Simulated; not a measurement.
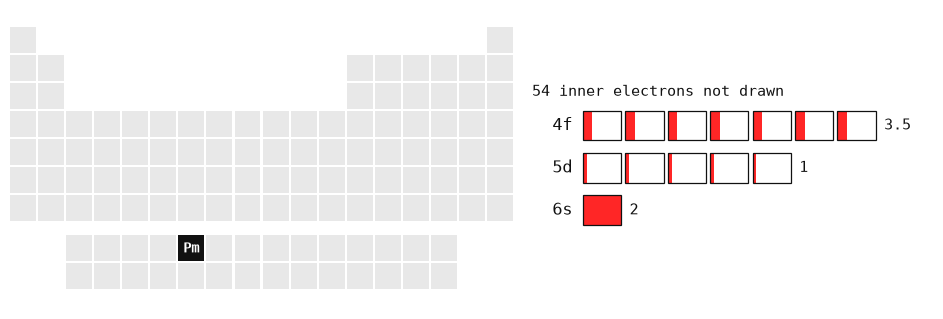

Left, the place of promethium in the periodic table; right, the outer shells as the input fills them: a box for each of the 2l + 1 orbitals, shaded by the share of the shell that is filled, with the electron count at the right.

# Run report: Pm (charge +0.5), atomic calculation

System: Pm with charge +0.5 in the configuration [Xe] 4f3.5 5d1 6s2 (open shells shared over both j by 2j + 1).
Method: Dirac Kohn-Sham, PBE, spin-unpolarised, spherical densities, finite nucleus (the in-house radial solver).

The input:
```
Z 61
configuration [Xe] 4f3.5 5d1 6s2
relativity Dirac
functional pbe,pbe
spin unpolarised
j_filling average
nucleus finite rms 4.962 fm
c 137.035999084
```

Energies in input and log are in hartree, lengths in bohr (the nuclear radius in fm).

Log:
```
1s1/2   1   2.0000       -1653.27954103
2s1/2   1   2.0000        -269.13465992
2p1/2   1   2.0000        -254.89669671
2p3/2   1   4.0000        -234.31186229
3s1/2   1   2.0000         -59.15640245
3p1/2   1   2.0000         -53.05058329
3p3/2   1   4.0000         -48.91246974
3d3/2   1   4.0000         -38.29665894
3d5/2   1   6.0000         -37.40034509
4s1/2   1   2.0000         -12.19888516
4p1/2   1   2.0000          -9.87151773
4p3/2   1   4.0000          -8.96073818
4d3/2   1   4.0000          -5.12727795
4d5/2   1   6.0000          -4.96401109
4f5/2   1   1.5000          -0.54669751
4f7/2   1   2.0000          -0.52653189
5s1/2   1   2.0000          -1.86950783
5p1/2   1   2.0000          -1.21950455
5p3/2   1   4.0000          -1.08507261
5d3/2   1   0.4000          -0.25805262
5d5/2   1   0.6000          -0.24697935
6s1/2   1   2.0000          -0.25451799
Etot -10026.243333906903
Ekin 10840.785758064812
Encl -24501.50723810961
Eh 3863.494034514859
Exc -229.01588837696448
err 5.151659447308114e-09
it 14
```

Orbitals:

| orbital | occupation | energy (eV) | ⟨r⟩ (bohr) | outer maximum (bohr) |
| --- | --- | --- | --- | --- |
| 1s | 2 | −44988.0 | 0.02318 | 0.0148 |
| 2s | 2 | −7323.5 | 0.09846 | 0.0840 |
| 2p1/2 | 2 | −6936.1 | 0.08245 | 0.0637 |
| 2p3/2 | 4 | −6376.0 | 0.08897 | 0.0692 |
| 3s | 2 | −1609.7 | 0.2602 | 0.239 |
| 3p1/2 | 2 | −1443.6 | 0.2498 | 0.226 |
| 3p3/2 | 4 | −1331.0 | 0.2624 | 0.238 |
| 3d3/2 | 4 | −1042.1 | 0.2339 | 0.190 |
| 3d5/2 | 6 | −1017.7 | 0.2379 | 0.193 |
| 4s | 2 | −331.949 | 0.5914 | 0.552 |
| 4p1/2 | 2 | −268.618 | 0.6061 | 0.558 |
| 4p3/2 | 4 | −243.834 | 0.6341 | 0.583 |
| 4d3/2 | 4 | −139.520 | 0.6770 | 0.596 |
| 4d5/2 | 6 | −135.078 | 0.6868 | 0.604 |
| 5s | 2 | −50.872 | 1.402 | 1.27 |
| 5p1/2 | 2 | −33.184 | 1.564 | 1.38 |
| 5p3/2 | 4 | −29.526 | 1.648 | 1.45 |
| 4f5/2 | 1.5 | −14.876 | 0.9149 | 0.619 |
| 4f7/2 | 2 | −14.328 | 0.9247 | 0.623 |
| 5d3/2 | 0.4 | −7.022 | 2.512 | 1.92 |
| 6s | 2 | −6.926 | 3.822 | 3.35 |
| 5d5/2 | 0.6 | −6.721 | 2.569 | 1.96 |

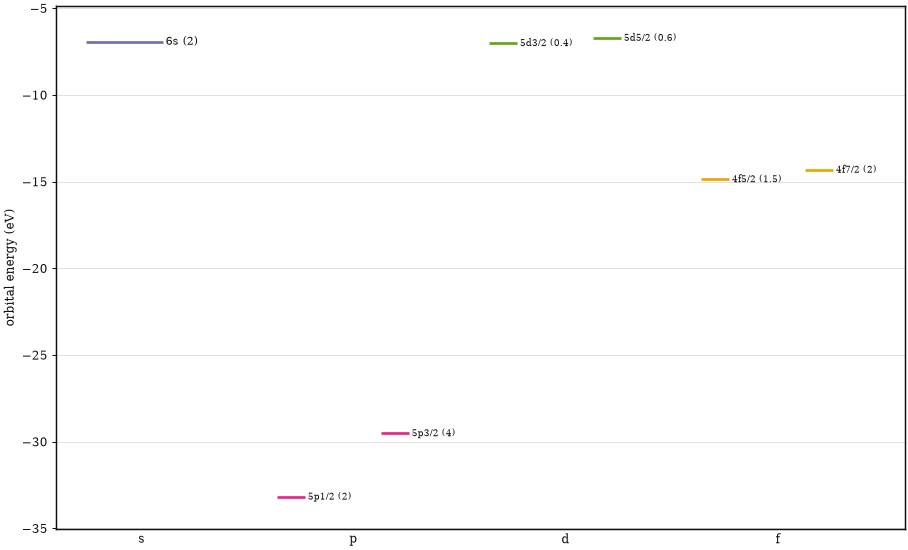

The outer levels are drawn (occupations in brackets, the lower j at the left of each column). The highest occupied level is 5d5/2 at −6.72 eV. The highest 5 occupied levels, from the top down, are 5d5/2 (−6.72 eV), 6s (−6.93 eV), 5d3/2 (−7.02 eV), 4f7/2 (−14.3 eV), 4f5/2 (−14.9 eV). Spin-orbit splittings: 5d 0.301 eV, 4f 0.549 eV, 5p 3.66 eV. The open 4f shell lies under a filled one.

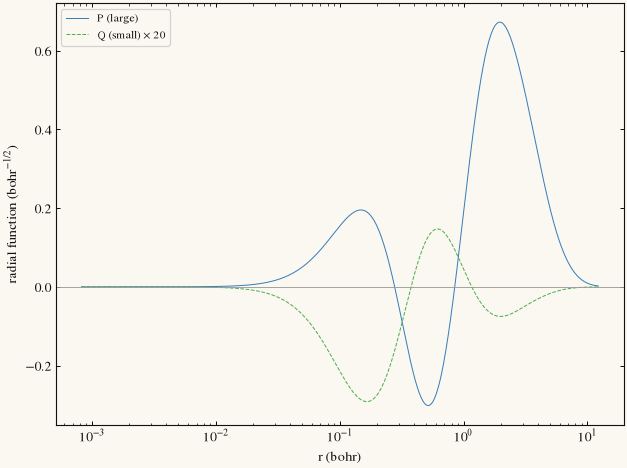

The large and small radial components of one occupied spinor. It is 5d5/2. The spinor has κ = −3: the large component has l = 2 and 2 radial nodes (r = 0.278 and 0.849 bohr), the small one has l = 3. The small component carries 0.0077 % of the norm; ⟨r⟩ = 2.57 bohr and the eigenvalue is −6.72 eV. The nodes of P give n − l − 1 and its extent picks the shell; Q has as many nodes as P for κ < 0 and one more for κ > 0.

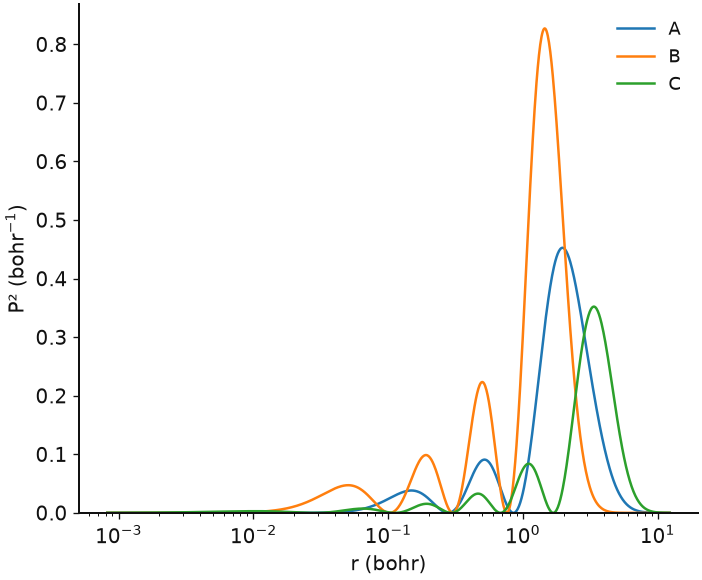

The radial probability densities P² (large components) of 6s, 5d5/2 and 5p3/2. A is 5d5/2; B is 5p3/2; C is 6s. 5p3/2: outer maximum at 1.45 bohr, ⟨r⟩ = 1.65 bohr, 3 nodes, eigenvalue −29.5 eV; 5d5/2: outer maximum at 1.96 bohr, ⟨r⟩ = 2.57 bohr, 2 nodes, eigenvalue −6.72 eV; 6s: outer maximum at 3.35 bohr, ⟨r⟩ = 3.82 bohr, 5 nodes, eigenvalue −6.93 eV.

Summary:

```tsv
quantity	value
outcome	converged
total energy	−10026.2433 hartree
kinetic energy	10840.7858 hartree
electron–nucleus energy	−24501.5072 hartree
Hartree energy	3863.4940 hartree
exchange–correlation energy	−229.015888 hartree
radius at density 0.001 e/bohr³	5.11 bohr
SCF iterations	14
hardware	1 CPU thread, shared host
```

Run time: the run behind this took 0.21 s (wall time) on one thread (processor not recorded).
